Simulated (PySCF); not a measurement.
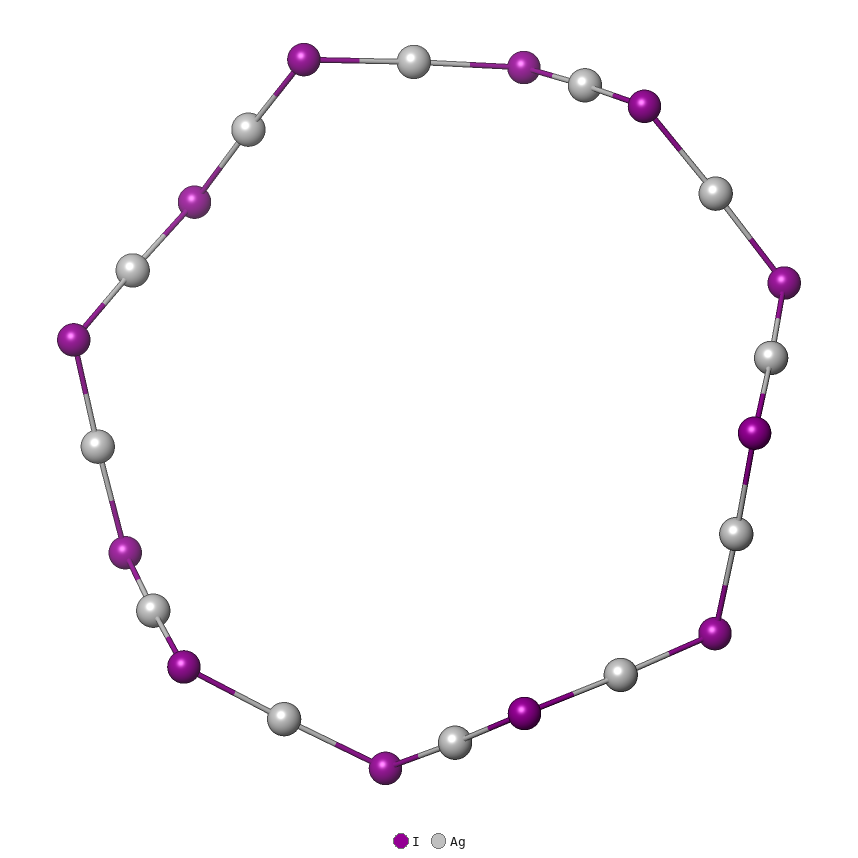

The species is neutral and a spin singlet. Computed geometry: GFN2-xTB optimisation. No frequency run is at hand to confirm it as a minimum. Method: PBE0/def2-SVP, gas phase, core potentials on Ag, I (PySCF 2.14.0). Excitations: vertical, Tamm–Dancoff approximation.

Computed properties:

The species is Ag₁₂I₁₂.
- HOMO energy (Kohn–Sham orbital): −7.40 eV
- LUMO energy (Kohn–Sham orbital): −1.98 eV
- HOMO–LUMO gap: 5.42 eV
- mean static polarisability: 709.4 bohr³
- lowest vertical singlet excitation: 4.50 eV
- its oscillator strength: 0.001

The geometry is semi-empirical. Around Ag, I such bond lengths and angles can be off by a tenth of an ångström or more and by several degrees, and values that hang on the shape move with them.

Run time: the PySCF run behind this (24 atoms in its input) took 2.9 min on 8 threads of Intel Xeon 6975P-C, with a peak memory of 6.9 GiB. The host was shared, so the time is rough.
